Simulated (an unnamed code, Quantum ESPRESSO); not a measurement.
# Ag (Fm-3m): electron–phonon coupling with Quantum ESPRESSO, part 2 of 4

Each step names its level of theory.

So far. Step 2 (Relaxation): The largest force is now zero by symmetry and the largest stress component 0.0011 GPa. Step 3 (Ground state with pw.x): With these potentials, mesh and smearing the cell is at -1.0 GPa. The relaxed cell has a = 4.151 Å (conventional setting).

### Step 4. Second program, linear response: Fermi–Dirac smearing of 0.1 eV

Level of this step: DFT PBE, scalar-relativistic, plane waves, GBRV ultrasoft pseudopotentials (Quantum ESPRESSO).

ph.x gives each mode's frequency and linewidth; λ of a mode follows from Gaussian double-delta sums over the k mesh, here at four widths.

Contents of ph.in:

```
phonons and couplings
&inputph
   prefix = 'x'
   outdir = './tmp'
   tr2_ph = 1.0d-15
   fildyn = 'x.dyn'
   fildvscf = 'dvscf'
   ldisp = .true.
   nq1 = 3
   nq2 = 3
   nq3 = 3
   electron_phonon = 'simple'
   el_ph_ngauss = 0
   el_ph_sigma = 0.00734986
   el_ph_nsigma = 4
   alpha_mix(1) = 0.5
   amass(1) = 107.8682
/
```

Command:

```sh
$ OMP_NUM_THREADS=1 mpirun -n 4 ph.x -nk 4 -in ph.in > ph.x.log
```

The log of the run:

```text
[banner, memory and clock lines left out]
Program PHONON v.7.5

     ./tmp/x.save/

     IMPORTANT: XC functional enforced from input :
     Exchange-correlation= PBE
                           (   1   4   3   4   0   0   0)
     Any further DFT definition will be discarded
     Please, verify this is what you really want

     G-vector sticks info

     Reading collected, re-writing distributed wavefunctions in ./tmp/

     Dynamical matrices for ( 3, 3, 3)  uniform grid of q-points
     (   4 q-points):
       N         xq(1)         xq(2)         xq(3)
       1   0.000000000   0.000000000   0.000000000
       2   0.235702260   0.235702260  -0.235702260
       3   0.471404521   0.000000000  -0.000000000
       4  -0.000000000  -0.471404521   0.471404521

     Number and degeneracy of irreps per q-point
       N         xq(1)         xq(2)         xq(3)   N irreps
       1   0.000000000   0.000000000   0.000000000       1
        3
       2   0.235702260   0.235702260  -0.235702260       2
        1   2
       3   0.471404521   0.000000000  -0.000000000       2
        1   2
       4  -0.000000000  -0.471404521   0.471404521       3
     No degeneracy

     Saving dvscf to file. Distribute only q points, not irreducible representations.

     Calculation of q =    0.0000000   0.0000000   0.0000000

     phonons and couplings

     bravais-lattice index     =            0
     lattice parameter (alat)  =       5.5464  a.u.
     unit-cell volume          =     120.6460 (a.u.)^3
     number of atoms/cell      =            1
     number of atomic types    =            1
     kinetic-energy cut-off    =      45.0000  Ry
     charge density cut-off    =     360.0000  Ry
     convergence threshold     =      1.0E-15
     beta                      =       0.5000
     number of iterations used =            4
     Exchange-correlation= PBE
                           (   1   4   3   4   0   0   0)

     celldm(1)=    5.54638  celldm(2)=    0.00000  celldm(3)=    0.00000
     celldm(4)=    0.00000  celldm(5)=    0.00000  celldm(6)=    0.00000

     crystal axes: (cart. coord. in units of alat)
               a(1) = (  0.0000  0.7071  0.7071 )
               a(2) = (  0.7071  0.0000  0.7071 )
               a(3) = (  0.7071  0.7071  0.0000 )

     reciprocal axes: (cart. coord. in units 2 pi/alat)
               b(1) = ( -0.7071  0.7071  0.7071 )
               b(2) = (  0.7071 -0.7071  0.7071 )
               b(3) = (  0.7071  0.7071 -0.7071 )

     Atoms inside the unit cell:

     Cartesian axes

     site n.  atom      mass           positions (alat units)
        1  Ag    107.8682   tau(    1) = (    0.00000    0.00000    0.00000  )

     Computing dynamical matrix for
                    q = (   0.0000000   0.0000000   0.0000000 )

     49 Sym.Ops. (with q -> -q+G )

     G cutoff =  280.5184  (  13851 G-vectors)     FFT grid: ( 36, 36, 36)
     G cutoff =  140.2592  (   4957 G-vectors)  smooth grid: ( 24, 24, 24)

     number of k points=    72  Fermi-Dirac smearing, width (Ry)=  0.0073

     PseudoPot. # 1 for Ag read from file:
     ./pseudo/Ag.upf
     Pseudo is Ultrasoft + core correction, Zval = 19.0
     Using radial grid of  887 points,  6 beta functions with:
                l(1) =   0
                l(2) =   0
                l(3) =   1
                l(4) =   1
                l(5) =   2
                l(6) =   2
     Q(r) pseudized with  6 coefficients,  rinner =    1.300   1.300   1.300
                                                       1.300   1.300

     Mode symmetry, O_h (m-3m)  point group:

     Atomic displacements:
     There are    1 irreducible representations

     Representation     1      3 modes -  To be done

     Alpha used in Ewald sum =   2.8000

     Representation #   1 modes #   1   2   3

     Self-consistent Calculation

     Pert. #  1: Fermi energy shift (Ry) =    -2.2058E-24     7.5232E-37
     Pert. #  2: Fermi energy shift (Ry) =     1.5165E-24     2.5704E-36
     Pert. #  3: Fermi energy shift (Ry) =     5.7903E-24    -4.8901E-36

      thresh= 1.000E-02 alpha_mix =  0.500 |ddv_scf|^2 =  1.069E-05

     Pert. #  1: Fermi energy shift (Ry) =    -1.3269E-24     5.2897E-38
     Pert. #  2: Fermi energy shift (Ry) =    -9.9520E-25     7.3468E-39
     Pert. #  3: Fermi energy shift (Ry) =    -8.2072E-25    -4.8979E-39

      thresh= 3.270E-04 alpha_mix =  0.500 |ddv_scf|^2 =  6.090E-07

     Pert. #  1: Fermi energy shift (Ry) =     3.4466E-26     0.0000E+00
     Pert. #  2: Fermi energy shift (Ry) =     5.1699E-26    -6.3673E-39
     Pert. #  3: Fermi energy shift (Ry) =    -8.6165E-27    -7.3468E-40

      thresh= 7.804E-05 alpha_mix =  0.500 |ddv_scf|^2 =  6.128E-10

     Pert. #  1: Fermi energy shift (Ry) =    -4.3082E-27     5.5867E-40
     Pert. #  2: Fermi energy shift (Ry) =    -2.5042E-26     2.0472E-40
     Pert. #  3: Fermi energy shift (Ry) =    -8.3472E-27    -1.9132E-41

      thresh= 2.475E-06 alpha_mix =  0.500 |ddv_scf|^2 =  6.004E-12

     Pert. #  1: Fermi energy shift (Ry) =    -6.4623E-27     2.2959E-41
     Pert. #  2: Fermi energy shift (Ry) =     8.0779E-27     3.6352E-41
     Pert. #  3: Fermi energy shift (Ry) =     7.5394E-27     1.3393E-41

      thresh= 2.450E-07 alpha_mix =  0.500 |ddv_scf|^2 =  4.190E-13

     Pert. #  1: Fermi energy shift (Ry) =    -4.3082E-27     9.5662E-42
     Pert. #  2: Fermi energy shift (Ry) =     2.6926E-27     1.7937E-41
     Pert. #  3: Fermi energy shift (Ry) =     2.1541E-27     2.3915E-42

      thresh= 6.473E-08 alpha_mix =  0.500 |ddv_scf|^2 =  1.444E-15

     Pert. #  1: Fermi energy shift (Ry) =     2.8004E-26     7.6530E-42
     Pert. #  2: Fermi energy shift (Ry) =    -3.2312E-26     1.0642E-41
     Pert. #  3: Fermi energy shift (Ry) =    -8.6165E-27    -2.1524E-42

      thresh= 3.800E-09 alpha_mix =  0.500 |ddv_scf|^2 =  5.036E-17

     End of self-consistent calculation

     Convergence has been achieved

     Number of q in the star =    1
     List of q in the star:
          1   0.000000000   0.000000000   0.000000000

     Diagonalizing the dynamical matrix

     q = (    0.000000000   0.000000000   0.000000000 )

 **************************************************************************
     freq (    1) =       0.131657 [THz] =       4.391604 [cm-1]
     freq (    2) =       0.131657 [THz] =       4.391604 [cm-1]
     freq (    3) =       0.131657 [THz] =       4.391604 [cm-1]
 **************************************************************************

     Mode symmetry, O_h (m-3m)  point group:

     freq (   1-   3) =          4.4  [cm-1]   --> T_1u G_15  G_4- I

     Gaussian Broadening:   0.007 Ry, ngauss=   0
[...]
kinetic-energy cutoff     =      45.0000  Ry
     charge density cutoff     =     360.0000  Ry
     Exchange-correlation= PBE
                           (   1   4   3   4   0   0   0)

     celldm(1)=   5.546376  celldm(2)=   0.000000  celldm(3)=   0.000000
     celldm(4)=   0.000000  celldm(5)=   0.000000  celldm(6)=   0.000000

     crystal axes: (cart. coord. in units of alat)
               a(1) = (   0.000000   0.707107   0.707107 )
               a(2) = (   0.707107   0.000000   0.707107 )
               a(3) = (   0.707107   0.707107   0.000000 )

     reciprocal axes: (cart. coord. in units 2 pi/alat)
               b(1) = ( -0.707107  0.707107  0.707107 )
               b(2) = (  0.707107 -0.707107  0.707107 )
               b(3) = (  0.707107  0.707107 -0.707107 )

     PseudoPot. # 1 for Ag read from file:
     ./pseudo/Ag.upf
     Pseudo is Ultrasoft + core correction, Zval = 19.0
     Using radial grid of  887 points,  6 beta functions with:
[...]
l(5) =   2
                l(6) =   2
     Q(r) pseudized with  6 coefficients,  rinner =    1.300   1.300   1.300
                                                       1.300   1.300

     atomic species   valence    mass     pseudopotential
     Ag               19.00   107.86820     Ag( 1.00)

     48 Sym. Ops., with inversion, found

   Cartesian axes

     site n.     atom                  positions (alat units)
         1        Ag     tau(   1) = (   0.0000000   0.0000000   0.0000000  )

     number of k points=  1020  Fermi-Dirac smearing, width (Ry)=  0.0073

     Number of k-points >= 100: set verbosity='high' to print them.

     Dense  grid:    13851 G-vectors     FFT dimensions: (  36,  36,  36)

     Smooth grid:     4957 G-vectors     FFT dimensions: (  24,  24,  24)

     The potential is recalculated from file :
     ./tmp/_ph0/x.q_4/x.save/charge-density

     Starting wfcs are   13 atomic +    4 random wfcs

     Band Structure Calculation
     Davidson diagonalization with overlap

     ethr =  5.26E-11,  avg # of iterations = 15.6

     End of band structure calculation

     Number of k-points >= 100: set verbosity='high' to print the bands.

     the Fermi energy is    16.2691 ev

     Writing config to output data dir ./tmp/_ph0/x.q_4/x.save/ :
     XML data file

     phonons and couplings

     bravais-lattice index     =            0
     lattice parameter (alat)  =       5.5464  a.u.
     unit-cell volume          =     120.6460 (a.u.)^3
     number of atoms/cell      =            1
     number of atomic types    =            1
     kinetic-energy cut-off    =      45.0000  Ry
     charge density cut-off    =     360.0000  Ry
     convergence threshold     =      1.0E-15
     beta                      =       0.5000
     number of iterations used =            4
     Exchange-correlation= PBE
                           (   1   4   3   4   0   0   0)

     celldm(1)=    5.54638  celldm(2)=    0.00000  celldm(3)=    0.00000
     celldm(4)=    0.00000  celldm(5)=    0.00000  celldm(6)=    0.00000

     crystal axes: (cart. coord. in units of alat)
               a(1) = (  0.0000  0.7071  0.7071 )
               a(2) = (  0.7071  0.0000  0.7071 )
               a(3) = (  0.7071  0.7071  0.0000 )

     reciprocal axes: (cart. coord. in units 2 pi/alat)
               b(1) = ( -0.7071  0.7071  0.7071 )
               b(2) = (  0.7071 -0.7071  0.7071 )
               b(3) = (  0.7071  0.7071 -0.7071 )

     Atoms inside the unit cell:

     Cartesian axes

     site n.  atom      mass           positions (alat units)
        1  Ag    107.8682   tau(    1) = (    0.00000    0.00000    0.00000  )

     Computing dynamical matrix for
                    q = (  -0.0000000  -0.4714045   0.4714045 )

      4 Sym.Ops. (no q -> -q+G )

     G cutoff =  280.5184  (  13851 G-vectors)     FFT grid: ( 36, 36, 36)
     G cutoff =  140.2592  (   4957 G-vectors)  smooth grid: ( 24, 24, 24)

     number of k points=  1020  Fermi-Dirac smearing, width (Ry)=  0.0073

     PseudoPot. # 1 for Ag read from file:
     ./pseudo/Ag.upf
     Pseudo is Ultrasoft + core correction, Zval = 19.0
     Using radial grid of  887 points,  6 beta functions with:
                l(1) =   0
                l(2) =   0
                l(3) =   1
                l(4) =   1
                l(5) =   2
                l(6) =   2
     Q(r) pseudized with  6 coefficients,  rinner =    1.300   1.300   1.300
                                                       1.300   1.300

     Mode symmetry, C_2v (mm2)  point group:

     Atomic displacements:
     There are    3 irreducible representations

     Representation     1      1 modes -  To be done

     Representation     2      1 modes -  To be done

     Representation     3      1 modes -  To be done

     Alpha used in Ewald sum =   2.8000

     Representation #   1 mode #   1

     Self-consistent Calculation

[...]
End of self-consistent calculation

     Convergence has been achieved

     Representation #   2 mode #   2

     Self-consistent Calculation

[...]
End of self-consistent calculation

     Convergence has been achieved

     Representation #   3 mode #   3

     Self-consistent Calculation

      thresh= 1.000E-02 alpha_mix =  0.500 |ddv_scf|^2 =  5.508E-04

      thresh= 2.347E-03 alpha_mix =  0.500 |ddv_scf|^2 =  1.407E-05

      thresh= 3.752E-04 alpha_mix =  0.500 |ddv_scf|^2 =  3.288E-07

      thresh= 5.734E-05 alpha_mix =  0.500 |ddv_scf|^2 =  1.126E-09

      thresh= 3.355E-06 alpha_mix =  0.500 |ddv_scf|^2 =  2.699E-11

      thresh= 5.196E-07 alpha_mix =  0.500 |ddv_scf|^2 =  1.389E-12

      thresh= 1.179E-07 alpha_mix =  0.500 |ddv_scf|^2 =  7.763E-15

      thresh= 8.811E-09 alpha_mix =  0.500 |ddv_scf|^2 =  3.834E-16

     End of self-consistent calculation

     Convergence has been achieved

     Number of q in the star =   12
     List of q in the star:
[...]
5  -0.471404521   0.471404521   0.000000000
          6   0.471404521  -0.471404521   0.000000000
          7  -0.471404521  -0.471404521  -0.000000000
          8   0.000000000   0.471404521  -0.471404521
          9   0.471404521  -0.000000000  -0.471404521
         10   0.471404521  -0.000000000   0.471404521
         11  -0.471404521   0.000000000  -0.471404521
         12  -0.471404521  -0.000000000   0.471404521

     Diagonalizing the dynamical matrix

     q = (   -0.000000000  -0.471404521   0.471404521 )

 **************************************************************************
     freq (    1) =       2.603519 [THz] =      86.844047 [cm-1]
     freq (    2) =       3.853275 [THz] =     128.531422 [cm-1]
     freq (    3) =       3.907444 [THz] =     130.338319 [cm-1]
 **************************************************************************

     Mode symmetry, C_2v (mm2)  point group:

     freq (   1-   1) =         86.8  [cm-1]   --> B_1  D_3  S_3
     freq (   2-   2) =        128.5  [cm-1]   --> B_2  D_4  S_4
     freq (   3-   3) =        130.3  [cm-1]   --> A_1  D_1  S_1

     Gaussian Broadening:   0.007 Ry, ngauss=   0
     DOS =  2.273945 states/spin/Ry/Unit Cell at Ef= 16.277975 eV
     double delta at Ef = 57.293276
[...]
Gaussian Broadening:   0.015 Ry, ngauss=   0
     DOS =  2.196063 states/spin/Ry/Unit Cell at Ef= 16.262630 eV
     double delta at Ef = 21.426101
[...]
lambda(    2)=  0.1283   gamma=    3.99 GHz
     lambda(    3)=  0.1072   gamma=    3.43 GHz

     Gaussian Broadening:   0.022 Ry, ngauss=   0
     DOS =  2.223061 states/spin/Ry/Unit Cell at Ef= 16.273751 eV
     double delta at Ef = 14.319283
     lambda(    1)=  0.1052   gamma=    1.51 GHz
     lambda(    2)=  0.0840   gamma=    2.65 GHz
     lambda(    3)=  0.1078   gamma=    3.49 GHz

     Gaussian Broadening:   0.029 Ry, ngauss=   0
     DOS =  2.159744 states/spin/Ry/Unit Cell at Ef= 16.290346 eV
     double delta at Ef = 11.493753
     lambda(    1)=  0.0754   gamma=    1.05 GHz
     lambda(    2)=  0.0726   gamma=    2.22 GHz
     lambda(    3)=  0.1014   gamma=    3.19 GHz
```

Numbers from this step:

| Item | Value |
| --- | --- |
| highest frequency, solved or plainly interpolated | 138.2 cm⁻¹ |
| omega log against width | 13.79, 13.95, 13.69, 13.49 meV, at widths 0.1 to 0.4 eV |

As ph.x prints them, no sum rule imposed; at the zone centre the sum is no linewidth. Double-delta sums:

| q1 | q2 | q3 | star | mode | omega (meV) | lambda_q, sigma 0.1 eV | lambda_q, sigma 0.2 eV | lambda_q, sigma 0.3 eV | lambda_q, sigma 0.4 eV | half width at sigma 0.2 (meV) |
| --- | --- | --- | --- | --- | --- | --- | --- | --- | --- | --- |
| 0 | 0 | 0 | 1 | 1 | 0.5445 | 0 | 0 | 0 | 0 | 0 |
| 0 | 0 | 0 | 1 | 2 | 0.5445 | 0 | 0 | 0 | 0 | 0 |
| 0 | 0 | 0 | 1 | 3 | 0.5445 | 0 | 0 | 0 | 0 | 0 |
| 0 | 0 | 0.3333 | 8 | 1 | 7.513 | 0.0032 | 0.011 | 0.0292 | 0.0356 | 3.31e-4 |
| 0 | 0 | 0.3333 | 8 | 2 | 7.513 | 0.0032 | 0.011 | 0.0292 | 0.0356 | 3.31e-4 |
| 0 | 0 | 0.3333 | 8 | 3 | 17.13 | 0.1655 | 0.0821 | 0.0684 | 0.0636 | 0.0122 |
| 0 | 0.3333 | 0.3333 | 6 | 1 | 11.26 | 0.1563 | 0.0513 | 0.0373 | 0.0351 | 0.003309 |
| 0 | 0.3333 | 0.3333 | 6 | 2 | 11.26 | 0.1563 | 0.0513 | 0.0373 | 0.0351 | 0.003309 |
| 0 | 0.3333 | 0.3333 | 6 | 3 | 17.11 | 0.5451 | 0.2274 | 0.1344 | 0.0886 | 0.03375 |
| 0 | 0.3333 | -0.3333 | 12 | 1 | 10.77 | 0.4831 | 0.1828 | 0.1052 | 0.0754 | 0.01075 |
| 0 | 0.3333 | -0.3333 | 12 | 2 | 15.94 | 0.3957 | 0.1283 | 0.084 | 0.0726 | 0.0165 |
| 0 | 0.3333 | -0.3333 | 12 | 3 | 16.16 | 0.0875 | 0.1072 | 0.1078 | 0.1014 | 0.01419 |

Mean over the q mesh without its centre; few wavevectors enter, so none of the widths can be taken as converged. Table of coupling constant λ, lambda by Gaussian width:

| Gaussian width (eV) | coupling constant λ, lambda |
| --- | --- |
| 0.100 | 0.697 |
| 0.200 | 0.301 |
| 0.300 | 0.224 |
| 0.400 | 0.193 |

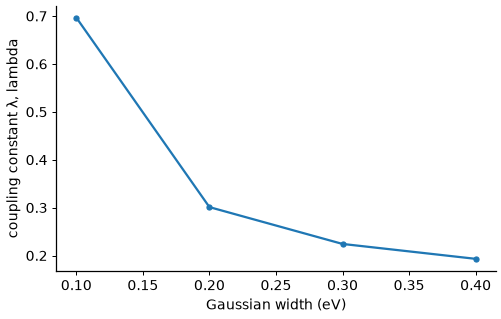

Coupling constant λ, lambda, plotted against Gaussian width.

λ runs from 0.697 at 0.1 eV to 0.193 at 0.4 eV.

(Part 2 of 4 ends here.)

[Logs are printed without paths, hosts, clocks, repeated set-up lines and the standing remarks that a program may print on its own settings, such as how far it seeks lower states.]

[Hosts, paths, dates, database ids (printed as entryN), source tags and the programs' standing remarks are cut or masked in the printed files.]
